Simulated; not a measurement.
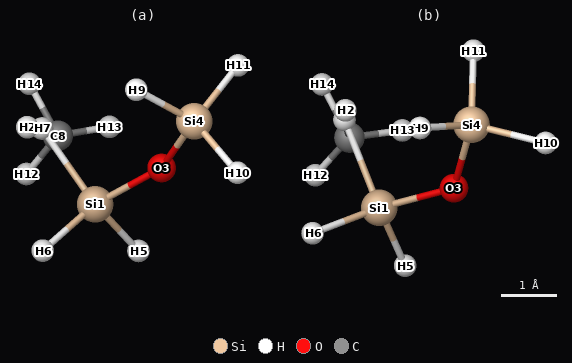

The structure of CH₁₀OSi₂ before (left) and after (right) a constrained relaxation, at one scale.

The picture is a ball-and-stick view, seen from a free direction.

The reaction that was planned forms Si1–C8, H2–H7 and breaks Si1–H2, H7–C8 (atoms numbered from 1 in input order).

These are results of an electronic-structure code, RKS PBE0-D4/def2-SVP, not measurements.

The input:
```yaml
crystal:
  periodic: [false, false, false]
  atoms:
    - {symbol: Si, position_ang: [-0.322600, 0.983600, 0.233200]}
    - {symbol: H, position_ang: [1.698900, 0.293900, 0.365400]}
    - {symbol: O, position_ang: [-0.756400, -0.473900, 0.757000]}
    - {symbol: Si, position_ang: [-0.443900, -1.864400, 1.527900]}
    - {symbol: H, position_ang: [-1.676600, 1.472300, -0.109100]}
    - {symbol: H, position_ang: [0.272800, 1.977600, 1.095200]}
    - {symbol: H, position_ang: [1.071900, 0.548100, -0.686300]}
    - {symbol: C, position_ang: [0.339800, 0.907900, -1.786100]}
    - {symbol: H, position_ang: [0.967000, -1.958700, 1.884700]}
    - {symbol: H, position_ang: [-1.299000, -1.838800, 2.712800]}
    - {symbol: H, position_ang: [-0.827400, -2.899700, 0.567500]}
    - {symbol: H, position_ang: [0.292900, 1.959100, -2.043700]}
    - {symbol: H, position_ang: [-0.522000, 0.399500, -2.203800]}
    - {symbol: H, position_ang: [1.204600, 0.493700, -2.314800]}
basis:
  gaussian: {orbitals: def2-SVP}
hamiltonian: {xc: pbe0, dispersion: d4}
relax: {f_tol: 0.04, max_steps: 150, escape_saddle: false, constraints: [{distance: [0, 7]}, {distance: [1, 6]}, {distance: [0, 1]}, {distance: [6, 7]}]}
```

Run as
```bash
dft run in.yaml --threads 8 --pin off --events-out ev --progress --plain --max-ram 19148MiB
```

What changed between the two?

The atom that moves furthest after the best rigid fit is H11 (0.98 Å). Largest moves by element: H 0.98 Å, O 0.39 Å, Si 0.18 Å, C 0.11 Å. Some distances before and after: O3–Si4 1.620 → 1.683 Å, Si1–H7 1.726 → 1.768 Å, Si1–H6 1.444 → 1.483 Å, Si1–O3 1.608 → 1.645 Å. Among the angles between lasting bonds that change: Si1–O3–Si4 151.7° → 131.2°, H7–C8–H12 118.0° → 128.2°, H7–C8–H13 127.7° → 117.5°. Among other motions, groups turn about O3–Si4 by about 60°. Over 14 accepted moves (15 points after the start) the energy falls by 33.5 kJ/mol. Largest force component left free by the constraints: 0.67 eV/Å at the start, 0.02 eV/Å at the end. The line search rejected the trial step at point 10 of the run, counted from 0.

Time and hardware: the PBE0-D4/def2-SVP run behind this (14 atoms in its input) took 17 s of wall time on 8 threads of Arm Neoverse V1. The host was shared with other jobs. The program was a development build.
